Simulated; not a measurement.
# The potential across Pd(221)

A slab of Pd(221) between vacuum on both sides (PBE, 22 × 8 k-points in the plane). The curve is the electrostatic potential energy of an electron, averaged over planes parallel to the surface; zero is the Fermi level.

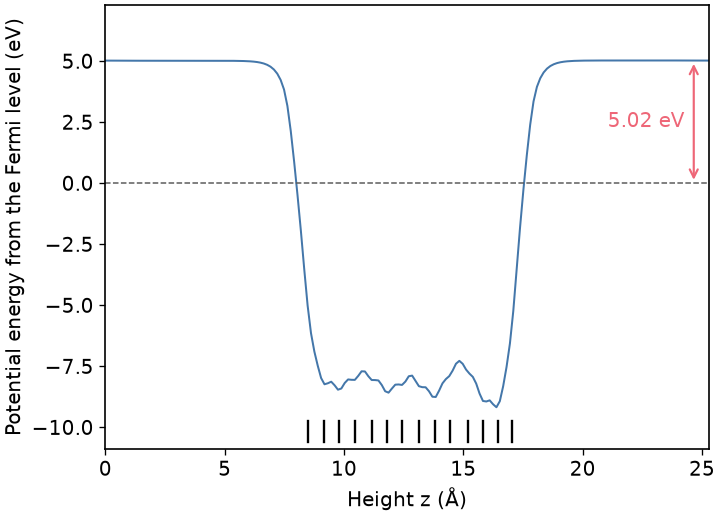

Away from the slab the potential is flat, and its height above the Fermi level is the work function: 5.02 eV on the upper face and 5.01 eV on the lower one. The ticks at the foot mark the 14 atomic layers, 8.5 Å from the first to the last. Near the lower face the layers keep the bulk's spacing, near the upper one they are relaxed. Near the atoms the curve depends on how their cores are smoothed; only its flat parts count here.

Unless a measurement is named, the values are calculated.

Cost of the run (SCF and DOS, PBE, Pd, 14 atoms, k-mesh 22×8×1, cutoff 420 eV): 5.3 min of wall time on 4 threads of Arm Neoverse V1, shared host.
